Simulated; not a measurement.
# Static equation of state of random alloy of the zinc-blende GaP-GaAs line, x = 0.75 (64 atoms)

The cell holds 64 atoms: 32 Ga, 8 P and 24 As. Its edges and angles: a = 11.375 Å, b = 11.376 Å, c = 11.374 Å, α = 90.0°, β = 90.0°, γ = 90.0°. It derives from GaP and GaAs. The starting structure: Zinc-blende GaP-GaAs: 64 atoms, 24 of 32 P sites given to As at random, cell and internal coordinates interpolated linearly between the end members (Vegard's rule); not relaxed, displaced by a Gaussian of 0.02 Å. Lattice constants are starting values near those of PBE.

Calculated with an electronic-structure code: Kohn-Sham DFT, PBE, PAW (set soft_2), plane waves; cutoff 420 eV, Γ point, fixed occupations. Cell and atoms were relaxed first, to V0 = 22.997 Å³ an atom at a residual P0 = -0.003 GPa. The cell was then scaled evenly, and the atoms were relaxed at each volume.

```
volume (Å³/atom)  pressure (GPa)
          20.697           8.935
          21.617               ?
          22.307           2.175
          23.687          -1.841
          24.376          -3.400
```

Task: Fit the third-order Birch–Murnaghan equation to the rows given and interpolate to the withheld row.

**Working.**

Take the Eulerian strain f = ½[(V0/V)^(2/3) − 1] and the normalised pressure F = (P − P0) / [3f(1 + 2f)^(5/2)]. The third-order Birch–Murnaghan equation is then the line F = B0 + (3/2)B0(B′ − 4) f, so u = f and v = F.

```
      u = f  v = F (GPa)
  0.0363831      68.6949
  0.0102566      67.2662
-0.00975647      65.9939
 -0.0190505      65.5023
```

With n = 4: mean u = 0.00445820, mean v = 66.8643, Σ(u − ū)² = 0.0018075, Σ(u − ū)(v − v̄) = 0.10516. Slope b = 0.10516 / 0.0018075 = 58.181; intercept a = v̄ − b ū = 66.605.

So B0 = a = 66.6 GPa and B′ = 4 + 2b/(3a) = 4.58. At the withheld volume f = 0.02106, F = a + b f = 67.83 GPa, and P = P0 + 3f(1 + 2f)^(5/2) F.

Prediction at 21.617: 4.748 GPa. The run gave 4.752 GPa, so the fit is low by 0.0042 GPa (0.088 % of the value).

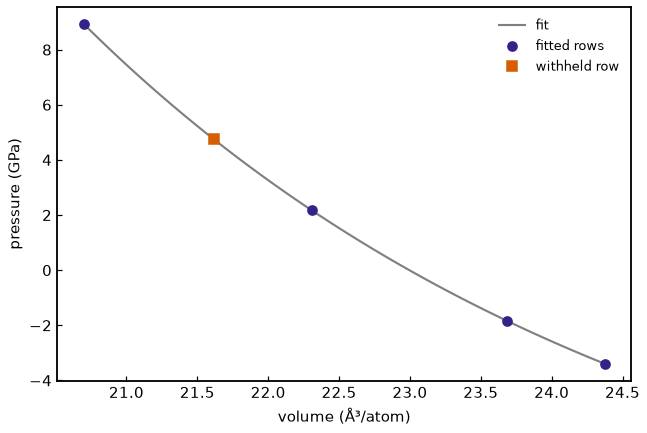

The fit, the rows that it rests on and the withheld row.

B′ = 4.6 lies in the range of 3 to 6 that is common for dense crystals. Among the rows given, the largest miss of the fit is at 20.697, by 0.0035 GPa (0.028 % of the range of the table).

Limits: Static cells at zero temperature; the cell shape is held. The program notes that the SCF threshold of these relaxations is loose for the stress. Only the Γ point is sampled, in a cell whose shortest periodic width is 11 Å.

Measured cost of this study's runs, whether or not they are used above (PBE, Ga4As3P, 64 atoms, k-mesh 1×1×1, cutoff 420 eV), all on 4 threads of Arm Neoverse V1, shared host:

| run | runs | wall time |
| --- | --- | --- |
| SCF and DOS | 1 | 39 s |
| relaxation of atoms | 5 | 45 to 50 s each |

[Logs are printed without paths, hosts, clocks, repeated set-up lines and the standing remarks that a program may print on its own settings, such as how far it seeks lower states.]

[Hosts, paths, dates, database ids (printed as entryN), source tags and the programs' standing remarks are cut or masked in the printed files.]
